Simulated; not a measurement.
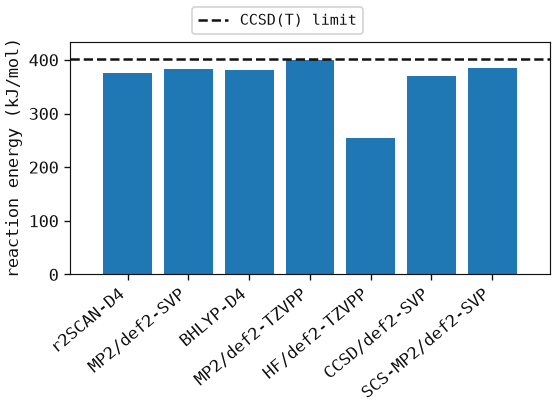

Electronic reaction energy of C₃H₆F₂ (CC(F)CF) → C₂H₄F₂ (CC(F)F) + CH₂ ([CH2]) [triplet] (SMILES in brackets) at several levels (functionals in def2-TZVPP unless a basis is named), isolated molecules at PBE0-D4 triple-zeta geometries, minima by their frequencies, no zero-point or thermal terms. The line is frozen-core CCSD(T) at the basis limit (MP2 extrapolated from triple and quadruple zeta, plus CCSD(T) less MP2 in a smaller set). The distance of MP2/def2-SVP, MP2/def2-TZVPP, CCSD/def2-SVP and SCS-MP2/def2-SVP to the limit includes basis error. The limit lies 12.7 kJ/mol from CCSD(T)/def2-TZVPP, so the line itself is uncertain by a part of that.

What do zero-point energy and temperature add?

Answer. Zero-point change −29.2 kJ/mol; at 298.15 K and 1 bar the CCSD(T) limit plus thermal terms gives an enthalpy of reaction of 378.6 and a free energy of 330.0 kJ/mol (harmonic PBE0-D4 modes, ideal gas).

Give the values.

Answer.
| level | kJ/mol | less CCSD(T) limit |
| --- | --- | --- |
| r2SCAN-D4 | 374.9 | −26.5 |
| MP2/def2-SVP | 382.7 | −18.7 |
| BHLYP-D4 | 381.9 | −19.5 |
| MP2/def2-TZVPP | 399.1 | −2.4 |
| HF/def2-TZVPP | 254.3 | −147.2 |
| CCSD/def2-SVP | 369.6 | −31.9 |
| SCS-MP2/def2-SVP | 384.3 | −17.2 |
| CCSD(T) limit | 401.5 | 0.0 |

Note: one conformer of each flexible molecule; other spin states of the triplet species weren't compared here.
